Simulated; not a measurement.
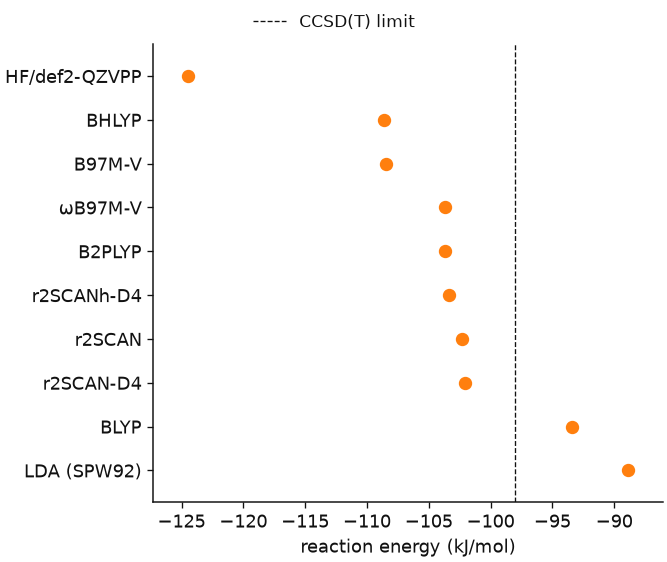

Electronic reaction energy of Ga₂H₄ ([GaH2][GaH2]) + HBr (Br) → GaH₂Br ([GaH2][Br]) + GaH₃ ([GaH3]) (SMILES in brackets) at several levels (functionals in def2-TZVPP unless a basis is named), isolated molecules at PBE0-D4 triple-zeta geometries, minima by their frequencies, no zero-point or thermal terms. The line is frozen-core CCSD(T) at the basis limit (MP2 extrapolated from triple and quadruple zeta, plus CCSD(T) less MP2 in a smaller set). B2PLYP holds a correlation term that converges slowly with the basis, so part of the distance to the limit is basis error. No dispersion term is added to BHLYP, B2PLYP, r2SCAN and BLYP.

Question: What range do the values span, the line included?

Answer: From −124.4 kJ/mol (HF/def2-QZVPP) to −88.9 kJ/mol (LDA (SPW92)).

Question: Which level comes closest to the line (CCSD(T) limit), and which misses most?

Answer: Closest r2SCAN-D4 (−102.1 kJ/mol), against −98.0 kJ/mol; farthest HF/def2-QZVPP (−124.4 kJ/mol).

Known limits of this run: no scalar relativity up to krypton; outer-core shells are correlated without core-valence functions, which makes the correlated values less sure.
